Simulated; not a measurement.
Molecular dynamics, with input and output: C₂H₉BOSi (part 1 of 3)

C₂H₉BOSi, computed with RKS PBE0/6-31G*.

It belongs to a series of runs on one base structure; here: dynamics from the highest image of the converged band.

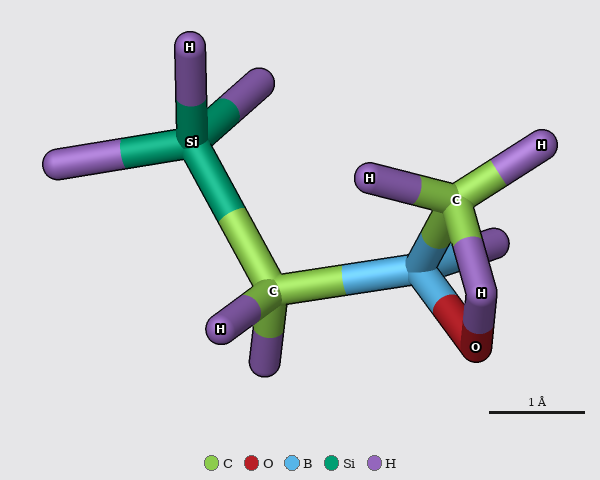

Fig. 1: The structure as given in the input (stick view, seen at a tilt).

### Input file
```yaml
crystal:
  periodic: [false, false, false]
  atoms:
    - { symbol: C, position_ang: [-1.155689, 0.245805, 1.370543] }
    - { symbol: O, position_ang: [-1.038736, -1.355315, 1.388842] }
    - { symbol: B, position_ang: [0.118389, -0.627023, 0.80712] }
    - { symbol: C, position_ang: [0.336906, -0.718978, -0.768113] }
    - { symbol: Si, position_ang: [1.100231, 0.842684, -1.475229] }
    - { symbol: H, position_ang: [-1.04722, 0.710059, 2.342686] }
    - { symbol: H, position_ang: [-1.71356, 0.665329, 0.535679] }
    - { symbol: H, position_ang: [-2.00372, -0.645668, 1.580447] }
    - { symbol: H, position_ang: [1.051587, -0.589866, 1.565637] }
    - { symbol: H, position_ang: [1.009473, -1.558443, -0.992815] }
    - { symbol: H, position_ang: [-0.604461, -0.922698, -1.29888] }
    - { symbol: H, position_ang: [0.163233, 1.997968, -1.310689] }
    - { symbol: H, position_ang: [2.372101, 1.199423, -0.781757] }
    - { symbol: H, position_ang: [1.398566, 0.727625, -2.934771] }
basis:
  gaussian: { orbitals: "6-31G*" }
hamiltonian:
  xc: pbe0
md:
  timestep: 0.5
  n_steps: 200
  ensemble: nve
  temperature: 300.0
  initial_velocities: maxwell_boltzmann
  seed: 3935
```

Machine: 2 threads of Intel Xeon (Granite Rapids), 12 GiB of memory available, shared host.

Launched with:
```bash
dft run input.yaml --threads 2 --pin off --max-ram 3072MiB --backend cpu --events-out ev --progress --plain --runs-dir out
```

### The program's output
```
Engine: dft, x86_64-unknown-linux-gnu
Functional definition: PBE0
  parameter a = 0.25
  parameter kappa = 0.804
  parameter beta = 0.06672455060314922
  exchange = (1 - a)*pbe_x(kappa = kappa, mu = beta*pi^2/3) + a*exact_x
  correlation = pbe_c(beta = beta)
1114 factors; integrals over basis functions are off by at most 7.0e-4 eV
mean field evaluation 1: about -12803.9847 eV, gradient 4.6e1 eV
mean field evaluation 2: about -12802.1928 eV, gradient 5.2e1 eV
mean field evaluation 4: about -12809.0076 eV, gradient 3.3e0 eV
mean field evaluation 8: about -12809.0479 eV, gradient 4.9e-2 eV
mean field -12809.04795211 eV, -470.7238299557 hartree, gradient 3.7e-5 eV, S^2 0.000000; 0 other end points of the search recorded, 0 dependent functions left out
the calculation of the forces begins
reference -12809.04797650 eV, -470.7238308518 hartree; 24, 24 occupied and 73, 73 virtual orbitals, 1114 factors
md step     0: t =     0.00 fs  T =   300.0 K  F+E_penalty+E_count = -12809.04795211 eV  E_kin = 0.465336 eV  conserved = -12808.58261612 eV  (25 SCF iters)
these checks for a lower state are left out or cut short: starts, cluster_reference, orbital_swaps, neighbouring_geometries, increment
1114 factors; integrals over basis functions are off by at most 7.0e-4 eV
mean field evaluation 16: about -12809.0167 eV, gradient 1.0e0 eV
mean field -12809.03904092 eV, -470.7235024753 hartree, gradient 7.9e-5 eV, S^2 0.000000; 0 other end points of the search recorded, 0 dependent functions left out
the calculation of the forces begins
reference -12809.03906533 eV, -470.7235033722 hartree; 24, 24 occupied and 73, 73 virtual orbitals, 1114 factors
md step     1: t =     0.50 fs  T =   294.3 K  F+E_penalty+E_count = -12809.03904092 eV  E_kin = 0.456571 eV  conserved = -12808.58246949 eV  (26 SCF iters)
[... from here on the SCF iterations and repeated set-up lines of each step are left out, up to the last step ...]
md step     2: t =     1.00 fs  T =   278.8 K  F+E_penalty+E_count = -12809.01458339 eV  E_kin = 0.432463 eV  conserved = -12808.58212074 eV  (26 SCF iters)
md step     3: t =     1.50 fs  T =   256.8 K  F+E_penalty+E_count = -12808.97995785 eV  E_kin = 0.398290 eV  conserved = -12808.58166758 eV  (26 SCF iters)
md step     4: t =     2.00 fs  T =   232.7 K  F+E_penalty+E_count = -12808.94220486 eV  E_kin = 0.360972 eV  conserved = -12808.58123298 eV  (26 SCF iters)
md step     5: t =     2.50 fs  T =   210.9 K  F+E_penalty+E_count = -12808.90811094 eV  E_kin = 0.327186 eV  conserved = -12808.58092499 eV  (27 SCF iters)
md step     6: t =     3.00 fs  T =   194.5 K  F+E_penalty+E_count = -12808.88251702 eV  E_kin = 0.301716 eV  conserved = -12808.58080059 eV  (26 SCF iters)
md step     7: t =     3.50 fs  T =   184.8 K  F+E_penalty+E_count = -12808.86742367 eV  E_kin = 0.286575 eV  conserved = -12808.58084827 eV  (26 SCF iters)
md step     8: t =     4.00 fs  T =   181.2 K  F+E_penalty+E_count = -12808.86214069 eV  E_kin = 0.281137 eV  conserved = -12808.58100409 eV  (25 SCF iters)
md step     9: t =     4.50 fs  T =   182.5 K  F+E_penalty+E_count = -12808.86425763 eV  E_kin = 0.283071 eV  conserved = -12808.58118626 eV  (28 SCF iters)
md step    10: t =     5.00 fs  T =   186.7 K  F+E_penalty+E_count = -12808.87092247 eV  E_kin = 0.289596 eV  conserved = -12808.58132686 eV  (27 SCF iters)
md step    11: t =     5.50 fs  T =   192.5 K  F+E_penalty+E_count = -12808.87993777 eV  E_kin = 0.298550 eV  conserved = -12808.58138780 eV  (27 SCF iters)
md step    12: t =     6.00 fs  T =   199.2 K  F+E_penalty+E_count = -12808.89041127 eV  E_kin = 0.309049 eV  conserved = -12808.58136190 eV  (28 SCF iters)
md step    13: t =     6.50 fs  T =   207.4 K  F+E_penalty+E_count = -12808.90293247 eV  E_kin = 0.321669 eV  conserved = -12808.58126384 eV  (27 SCF iters)
md step    14: t =     7.00 fs  T =   218.1 K  F+E_penalty+E_count = -12808.91940131 eV  E_kin = 0.338285 eV  conserved = -12808.58111619 eV  (27 SCF iters)
md step    15: t =     7.50 fs  T =   233.2 K  F+E_penalty+E_count = -12808.94272443 eV  E_kin = 0.361792 eV  conserved = -12808.58093204 eV  (27 SCF iters)
md step    16: t =     8.00 fs  T =   255.3 K  F+E_penalty+E_count = -12808.97663973 eV  E_kin = 0.395939 eV  conserved = -12808.58070035 eV  (27 SCF iters)
md step    17: t =     8.50 fs  T =   287.2 K  F+E_penalty+E_count = -12809.02585251 eV  E_kin = 0.445459 eV  conserved = -12808.58039357 eV  (27 SCF iters)
md step    18: t =     9.00 fs  T =   332.9 K  F+E_penalty+E_count = -12809.09632016 eV  E_kin = 0.516303 eV  conserved = -12808.58001685 eV  (27 SCF iters)
md step    19: t =     9.50 fs  T =   396.7 K  F+E_penalty+E_count = -12809.19496563 eV  E_kin = 0.615288 eV  conserved = -12808.57967747 eV  (26 SCF iters)
md step    20: t =    10.00 fs  T =   482.4 K  F+E_penalty+E_count = -12809.32787957 eV  E_kin = 0.748276 eV  conserved = -12808.57960400 eV  (27 SCF iters)
md step    21: t =    10.50 fs  T =   591.1 K  F+E_penalty+E_count = -12809.49693428 eV  E_kin = 0.916908 eV  conserved = -12808.58002640 eV  (27 SCF iters)
md step    22: t =    11.00 fs  T =   719.3 K  F+E_penalty+E_count = -12809.69663440 eV  E_kin = 1.115664 eV  conserved = -12808.58097000 eV  (26 SCF iters)
md step    23: t =    11.50 fs  T =   858.6 K  F+E_penalty+E_count = -12809.91401419 eV  E_kin = 1.331837 eV  conserved = -12808.58217750 eV  (26 SCF iters)
md step    24: t =    12.00 fs  T =   998.8 K  F+E_penalty+E_count = -12810.13249432 eV  E_kin = 1.549218 eV  conserved = -12808.58327635 eV  (26 SCF iters)
md step    25: t =    12.50 fs  T =  1130.3 K  F+E_penalty+E_count = -12810.33726938 eV  E_kin = 1.753242 eV  conserved = -12808.58402779 eV  (26 SCF iters)
md step    26: t =    13.00 fs  T =  1247.0 K  F+E_penalty+E_count = -12810.51874311 eV  E_kin = 1.934322 eV  conserved = -12808.58442109 eV  (26 SCF iters)
md step    27: t =    13.50 fs  T =  1346.2 K  F+E_penalty+E_count = -12810.67267084 eV  E_kin = 2.088085 eV  conserved = -12808.58458567 eV  (27 SCF iters)
md step    28: t =    14.00 fs  T =  1427.1 K  F+E_penalty+E_count = -12810.79823557 eV  E_kin = 2.213580 eV  conserved = -12808.58465562 eV  (26 SCF iters)
md step    29: t =    14.50 fs  T =  1490.1 K  F+E_penalty+E_count = -12810.89601391 eV  E_kin = 2.311316 eV  conserved = -12808.58469774 eV  (26 SCF iters)
md step    30: t =    15.00 fs  T =  1535.8 K  F+E_penalty+E_count = -12810.96690860 eV  E_kin = 2.382190 eV  conserved = -12808.58471899 eV  (26 SCF iters)
md step    31: t =    15.50 fs  T =  1564.9 K  F+E_penalty+E_count = -12811.01199302 eV  E_kin = 2.427289 eV  conserved = -12808.58470401 eV  (26 SCF iters)
md step    32: t =    16.00 fs  T =  1578.3 K  F+E_penalty+E_count = -12811.03271401 eV  E_kin = 2.448066 eV  conserved = -12808.58464760 eV  (26 SCF iters)
md step    33: t =    16.50 fs  T =  1577.2 K  F+E_penalty+E_count = -12811.03096015 eV  E_kin = 2.446395 eV  conserved = -12808.58456509 eV  (25 SCF iters)
md step    34: t =    17.00 fs  T =  1562.9 K  F+E_penalty+E_count = -12811.00880709 eV  E_kin = 2.424316 eV  conserved = -12808.58449100 eV  (25 SCF iters)
md step    35: t =    17.50 fs  T =  1536.6 K  F+E_penalty+E_count = -12810.96797181 eV  E_kin = 2.383503 eV  conserved = -12808.58446832 eV  (25 SCF iters)
md step    36: t =    18.00 fs  T =  1498.6 K  F+E_penalty+E_count = -12810.90912394 eV  E_kin = 2.324584 eV  conserved = -12808.58453975 eV  (26 SCF iters)
md step    37: t =    18.50 fs  T =  1448.3 K  F+E_penalty+E_count = -12810.83125890 eV  E_kin = 2.246537 eV  conserved = -12808.58472221 eV  (25 SCF iters)
md step    38: t =    19.00 fs  T =  1383.9 K  F+E_penalty+E_count = -12810.73152345 eV  E_kin = 2.146551 eV  conserved = -12808.58497200 eV  (25 SCF iters)
md step    39: t =    19.50 fs  T =  1302.9 K  F+E_penalty+E_count = -12810.60602813 eV  E_kin = 2.020877 eV  conserved = -12808.58515133 eV  (28 SCF iters)
md step    40: t =    20.00 fs  T =  1203.7 K  F+E_penalty+E_count = -12810.45211107 eV  E_kin = 1.867083 eV  conserved = -12808.58502802 eV  (27 SCF iters)
md step    41: t =    20.50 fs  T =  1088.0 K  F+E_penalty+E_count = -12810.27198596 eV  E_kin = 1.687637 eV  conserved = -12808.58434885 eV  (26 SCF iters)
md step    42: t =    21.00 fs  T =   962.8 K  F+E_penalty+E_count = -12810.07650873 eV  E_kin = 1.493478 eV  conserved = -12808.58303053 eV  (26 SCF iters)
md step    43: t =    21.50 fs  T =   841.2 K  F+E_penalty+E_count = -12809.88617311 eV  E_kin = 1.304801 eV  conserved = -12808.58137166 eV  (26 SCF iters)
md step    44: t =    22.00 fs  T =   739.1 K  F+E_penalty+E_count = -12809.72642129 eV  E_kin = 1.146409 eV  conserved = -12808.58001218 eV  (27 SCF iters)
md step    45: t =    22.50 fs  T =   669.6 K  F+E_penalty+E_count = -12809.61810415 eV  E_kin = 1.038595 eV  conserved = -12808.57950886 eV  (26 SCF iters)
md step    46: t =    23.00 fs  T =   637.8 K  F+E_penalty+E_count = -12809.56925577 eV  E_kin = 0.989376 eV  conserved = -12808.57987972 eV  (29 SCF iters)
md step    47: t =    23.50 fs  T =   640.8 K  F+E_penalty+E_count = -12809.57458182 eV  E_kin = 0.993931 eV  conserved = -12808.58065071 eV  (29 SCF iters)
md step    48: t =    24.00 fs  T =   671.0 K  F+E_penalty+E_count = -12809.62213490 eV  E_kin = 1.040807 eV  conserved = -12808.58132798 eV  (29 SCF iters)
md step    49: t =    24.50 fs  T =   721.4 K  F+E_penalty+E_count = -12809.70066180 eV  E_kin = 1.118927 eV  conserved = -12808.58173486 eV  (29 SCF iters)
md step    50: t =    25.00 fs  T =   786.9 K  F+E_penalty+E_count = -12809.80261436 eV  E_kin = 1.220636 eV  conserved = -12808.58197813 eV  (26 SCF iters)
md step    51: t =    25.50 fs  T =   864.4 K  F+E_penalty+E_count = -12809.92297272 eV  E_kin = 1.340736 eV  conserved = -12808.58223655 eV  (27 SCF iters)
md step    52: t =    26.00 fs  T =   950.4 K  F+E_penalty+E_count = -12810.05680745 eV  E_kin = 1.474208 eV  conserved = -12808.58259992 eV  (26 SCF iters)
md step    53: t =    26.50 fs  T =  1041.2 K  F+E_penalty+E_count = -12810.19799967 eV  E_kin = 1.614970 eV  conserved = -12808.58302940 eV  (26 SCF iters)
md step    54: t =    27.00 fs  T =  1132.3 K  F+E_penalty+E_count = -12810.33980117 eV  E_kin = 1.756394 eV  conserved = -12808.58340667 eV  (27 SCF iters)
md step    55: t =    27.50 fs  T =  1220.3 K  F+E_penalty+E_count = -12810.47651369 eV  E_kin = 1.892890 eV  conserved = -12808.58362386 eV  (27 SCF iters)
md step    56: t =    28.00 fs  T =  1303.1 K  F+E_penalty+E_count = -12810.60498496 eV  E_kin = 2.021331 eV  conserved = -12808.58365370 eV  (27 SCF iters)
md step    57: t =    28.50 fs  T =  1380.5 K  F+E_penalty+E_count = -12810.72493783 eV  E_kin = 2.141381 eV  conserved = -12808.58355725 eV  (26 SCF iters)
md step    58: t =    29.00 fs  T =  1453.5 K  F+E_penalty+E_count = -12810.83801054 eV  E_kin = 2.254569 eV  conserved = -12808.58344170 eV  (26 SCF iters)
md step    59: t =    29.50 fs  T =  1523.2 K  F+E_penalty+E_count = -12810.94609076 eV  E_kin = 2.362678 eV  conserved = -12808.58341255 eV  (26 SCF iters)
md step    60: t =    30.00 fs  T =  1589.9 K  F+E_penalty+E_count = -12811.04968470 eV  E_kin = 2.466149 eV  conserved = -12808.58353575 eV  (27 SCF iters)
md step    61: t =    30.50 fs  T =  1652.4 K  F+E_penalty+E_count = -12811.14689541 eV  E_kin = 2.563077 eV  conserved = -12808.58381819 eV  (26 SCF iters)
md step    62: t =    31.00 fs  T =  1707.9 K  F+E_penalty+E_count = -12811.23329670 eV  E_kin = 2.649083 eV  conserved = -12808.58421360 eV  (26 SCF iters)
md step    63: t =    31.50 fs  T =  1752.3 K  F+E_penalty+E_count = -12811.30263405 eV  E_kin = 2.717986 eV  conserved = -12808.58464772 eV  (26 SCF iters)
md step    64: t =    32.00 fs  T =  1781.3 K  F+E_penalty+E_count = -12811.34799447 eV  E_kin = 2.762944 eV  conserved = -12808.58505015 eV  (26 SCF iters)
md step    65: t =    32.50 fs  T =  1790.7 K  F+E_penalty+E_count = -12811.36296670 eV  E_kin = 2.777587 eV  conserved = -12808.58537929 eV  (26 SCF iters)
md step    66: t =    33.00 fs  T =  1777.3 K  F+E_penalty+E_count = -12811.34241162 eV  E_kin = 2.756788 eV  conserved = -12808.58562323 eV  (26 SCF iters)
md step    67: t =    33.50 fs  T =  1738.7 K  F+E_penalty+E_count = -12811.28277006 eV  E_kin = 2.696991 eV  conserved = -12808.58577889 eV  (26 SCF iters)
md step    68: t =    34.00 fs  T =  1673.9 K  F+E_penalty+E_count = -12811.18219106 eV  E_kin = 2.596376 eV  conserved = -12808.58581489 eV  (26 SCF iters)
md step    69: t =    34.50 fs  T =  1582.9 K  F+E_penalty+E_count = -12811.04098098 eV  E_kin = 2.455330 eV  conserved = -12808.58565145 eV  (27 SCF iters)
md step    70: t =    35.00 fs  T =  1468.3 K  F+E_penalty+E_count = -12810.86273349 eV  E_kin = 2.277569 eV  conserved = -12808.58516415 eV  (26 SCF iters)
md step    71: t =    35.50 fs  T =  1335.7 K  F+E_penalty+E_count = -12810.65611532 eV  E_kin = 2.071883 eV  conserved = -12808.58423192 eV  (26 SCF iters)
md step    72: t =    36.00 fs  T =  1195.1 K  F+E_penalty+E_count = -12810.43655462 eV  E_kin = 1.853711 eV  conserved = -12808.58284371 eV  (26 SCF iters)
md step    73: t =    36.50 fs  T =  1060.5 K  F+E_penalty+E_count = -12810.22623309 eV  E_kin = 1.645026 eV  conserved = -12808.58120696 eV  (27 SCF iters)
md step    74: t =    37.00 fs  T =   948.4 K  F+E_penalty+E_count = -12810.05081525 eV  E_kin = 1.471074 eV  conserved = -12808.57974165 eV  (26 SCF iters)
md step    75: t =    37.50 fs  T =   873.1 K  F+E_penalty+E_count = -12809.93310817 eV  E_kin = 1.354226 eV  conserved = -12808.57888232 eV  (27 SCF iters)
md step    76: t =    38.00 fs  T =   843.1 K  F+E_penalty+E_count = -12809.88657282 eV  E_kin = 1.307758 eV  conserved = -12808.57881470 eV  (26 SCF iters)
md step    77: t =    38.50 fs  T =   859.4 K  F+E_penalty+E_count = -12809.91247729 eV  E_kin = 1.333079 eV  conserved = -12808.57939858 eV  (26 SCF iters)
md step    78: t =    39.00 fs  T =   916.4 K  F+E_penalty+E_count = -12810.00185958 eV  E_kin = 1.421520 eV  conserved = -12808.58034002 eV  (27 SCF iters)
md step    79: t =    39.50 fs  T =  1004.8 K  F+E_penalty+E_count = -12810.13994223 eV  E_kin = 1.558540 eV  conserved = -12808.58140250 eV  (26 SCF iters)
md step    80: t =    40.00 fs  T =  1113.7 K  F+E_penalty+E_count = -12810.30994936 eV  E_kin = 1.727492 eV  conserved = -12808.58245740 eV  (28 SCF iters)
md step    81: t =    40.50 fs  T =  1232.6 K  F+E_penalty+E_count = -12810.49537117 eV  E_kin = 1.911965 eV  conserved = -12808.58340656 eV  (26 SCF iters)
md step    82: t =    41.00 fs  T =  1352.2 K  F+E_penalty+E_count = -12810.68157852 eV  E_kin = 2.097454 eV  conserved = -12808.58412475 eV  (28 SCF iters)
md step    83: t =    41.50 fs  T =  1465.4 K  F+E_penalty+E_count = -12810.85752273 eV  E_kin = 2.272999 eV  conserved = -12808.58452382 eV  (28 SCF iters)
md step    84: t =    42.00 fs  T =  1567.9 K  F+E_penalty+E_count = -12811.01674069 eV  E_kin = 2.432071 eV  conserved = -12808.58466991 eV  (29 SCF iters)
md step    85: t =    42.50 fs  T =  1657.8 K  F+E_penalty+E_count = -12811.15623205 eV  E_kin = 2.571446 eV  conserved = -12808.58478586 eV  (29 SCF iters)
md step    86: t =    43.00 fs  T =  1733.2 K  F+E_penalty+E_count = -12811.27339541 eV  E_kin = 2.688342 eV  conserved = -12808.58505307 eV  (29 SCF iters)
md step    87: t =    43.50 fs  T =  1791.1 K  F+E_penalty+E_count = -12811.36370075 eV  E_kin = 2.778284 eV  conserved = -12808.58541643 eV  (28 SCF iters)
md step    88: t =    44.00 fs  T =  1828.3 K  F+E_penalty+E_count = -12811.42154473 eV  E_kin = 2.835893 eV  conserved = -12808.58565172 eV  (29 SCF iters)
md step    89: t =    44.50 fs  T =  1842.4 K  F+E_penalty+E_count = -12811.44333140 eV  E_kin = 2.857727 eV  conserved = -12808.58560447 eV  (29 SCF iters)
md step    90: t =    45.00 fs  T =  1833.7 K  F+E_penalty+E_count = -12811.42959390 eV  E_kin = 2.844283 eV  conserved = -12808.58531059 eV  (29 SCF iters)
md step    91: t =    45.50 fs  T =  1804.9 K  F+E_penalty+E_count = -12811.38453484 eV  E_kin = 2.799632 eV  conserved = -12808.58490280 eV  (29 SCF iters)
md step    92: t =    46.00 fs  T =  1759.9 K  F+E_penalty+E_count = -12811.31423097 eV  E_kin = 2.729775 eV  conserved = -12808.58445556 eV  (29 SCF iters)
md step    93: t =    46.50 fs  T =  1703.0 K  F+E_penalty+E_count = -12811.22557135 eV  E_kin = 2.641623 eV  conserved = -12808.58394857 eV  (29 SCF iters)
md step    94: t =    47.00 fs  T =  1639.5 K  F+E_penalty+E_count = -12811.12644771 eV  E_kin = 2.543088 eV  conserved = -12808.58335929 eV  (29 SCF iters)
md step    95: t =    47.50 fs  T =  1575.1 K  F+E_penalty+E_count = -12811.02588026 eV  E_kin = 2.443097 eV  conserved = -12808.58278312 eV  (30 SCF iters)
md step    96: t =    48.00 fs  T =  1515.0 K  F+E_penalty+E_count = -12810.93245117 eV  E_kin = 2.350019 eV  conserved = -12808.58243250 eV  (29 SCF iters)
md step    97: t =    48.50 fs  T =  1462.6 K  F+E_penalty+E_count = -12810.85114821 eV  E_kin = 2.268668 eV  conserved = -12808.58248060 eV  (29 SCF iters)
md step    98: t =    49.00 fs  T =  1417.0 K  F+E_penalty+E_count = -12810.78086991 eV  E_kin = 2.197972 eV  conserved = -12808.58289762 eV  (30 SCF iters)
md step    99: t =    49.50 fs  T =  1374.1 K  F+E_penalty+E_count = -12810.71487599 eV  E_kin = 2.131409 eV  conserved = -12808.58346736 eV  (26 SCF iters)
md step   100: t =    50.00 fs  T =  1328.1 K  F+E_penalty+E_count = -12810.64399677 eV  E_kin = 2.060043 eV  conserved = -12808.58395394 eV  (29 SCF iters)
md step   101: t =    50.50 fs  T =  1274.0 K  F+E_penalty+E_count = -12810.56031715 eV  E_kin = 1.976099 eV  conserved = -12808.58421839 eV  (29 SCF iters)
md step   102: t =    51.00 fs  T =  1209.1 K  F+E_penalty+E_count = -12810.45961548 eV  E_kin = 1.875430 eV  conserved = -12808.58418544 eV  (26 SCF iters)
md step   103: t =    51.50 fs  T =  1134.1 K  F+E_penalty+E_count = -12810.34286927 eV  E_kin = 1.759123 eV  conserved = -12808.58374594 eV  (26 SCF iters)
md step   104: t =    52.00 fs  T =  1054.2 K  F+E_penalty+E_count = -12810.21801142 eV  E_kin = 1.635250 eV  conserved = -12808.58276169 eV  (27 SCF iters)
md step   105: t =    52.50 fs  T =   980.2 K  F+E_penalty+E_count = -12810.10166251 eV  E_kin = 1.520399 eV  conserved = -12808.58126319 eV  (27 SCF iters)
```

Run time: the PBE0/6-31G* dynamics run behind this (14 atoms in its input) took 4.9 min on 2 threads of Intel Xeon 6975P-C (Granite Rapids). The machine was shared with other jobs. The program was a development build.
